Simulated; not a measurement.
## Electronic structure of AlF$_{2}$H$_{3}$Si (SMILES F[SiH](F)[AlH2]) in real space

Input

```
crystal:
  periodic: [false, false, false]
  atoms:
    - {symbol: F, position_ang: [-0.127520, -1.781749, 1.217966]}
    - {symbol: Si, position_ang: [0.690297, -0.665702, 0.411647]}
    - {symbol: F, position_ang: [1.445929, -1.422723, -0.780171]}
    - {symbol: Al, position_ang: [-0.898304, 0.984495, -0.541583]}
    - {symbol: H, position_ang: [1.755579, -0.192746, 1.335389]}
    - {symbol: H, position_ang: [-0.774465, 2.517789, -0.152858]}
    - {symbol: H, position_ang: [-2.030116, 0.492537, -1.536189]}
basis:
  gaussian: {orbitals: def2-TZVPP}
hamiltonian: {xc: pbe0, dispersion: d4}
output: {orbitals: {seedname: orbitals}}
```

Run with:

```sh
dft run in.yaml --threads 2 --pin off --events-out ev --progress --plain --max-ram 4352MiB
```

Geometry: PBE0-D4/def2-TZVP.

Level of theory: RKS PBE0-D4/def2-TZVPP.

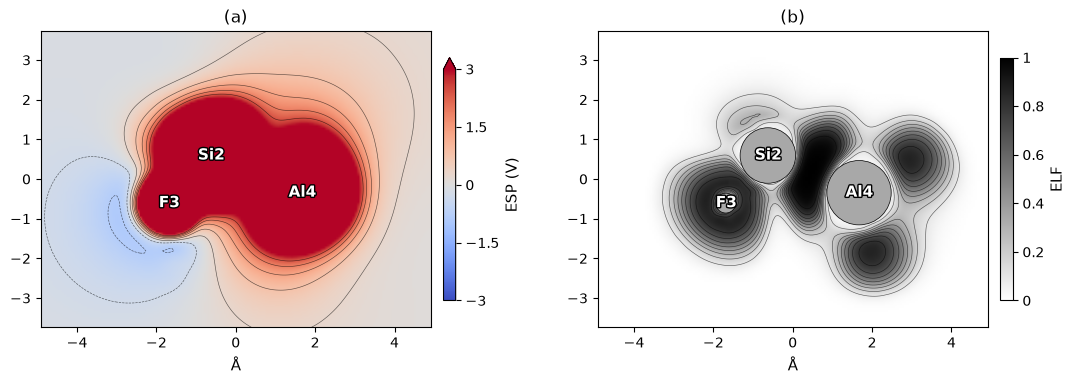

Figure 1. (a) electrostatic potential; (b) ELF on the plane of atoms F3, Si2 and Al4. Grey discs cover the atomic cores in the ELF map.

What do the fields say about this system?

Answer. The section cuts through Si, F and Al sites.
Si–F (1.60 Å): the ELF peaks at about 0.85 in the valence shell of F, 0.6 Å from its nucleus, and is about 0.55 at the midpoint.
Al–Si (2.48 Å): the ELF peaks at about 1 between the atoms: a covalent bond.
The ELF also peaks beside F3, away from the bonds: lone-pair regions.
In this plane, outside the dense part of the molecule, the potential is most negative (−0.9 V) near F3.

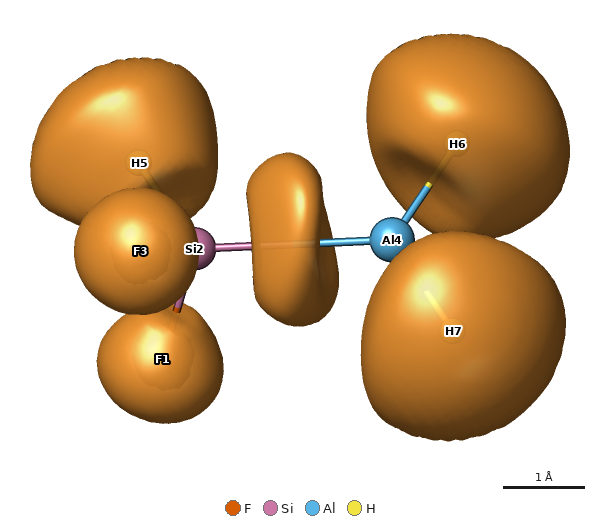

Figure 2. Isosurface of the electron localisation function at 0.75 (orange), seen at a tilt. Core shells and regions of very low density are left out.

Identify the bonds, lone pairs and shells in this picture.

Answer. At this value the surface marks out one region between bonded Al–Si atoms (shared pairs), three regions around hydrogen nuclei and two regions wrapped around F (the valence shell of each).

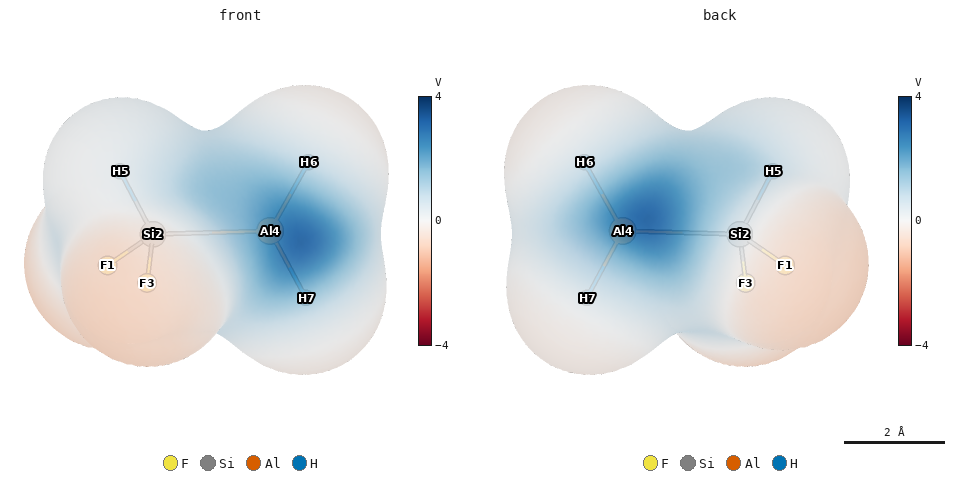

Figure 3. The electrostatic potential painted on the density surface at 0.001 e/bohr³, seen from the front and from behind; red is negative and blue positive.

Describe the electrostatic potential map.

Answer. The most negative region (about −0.8 V) lies over F1 and F3, the most positive (about +3.1 V) over Al4.

Timing: the PBE0-D4/def2-TZVPP single point behind this (7 atoms in its input) took 7.5 s of wall time on 2 threads of Intel Xeon at 2.5 GHz. The host was shared, so the time is rough. The program was a development build.
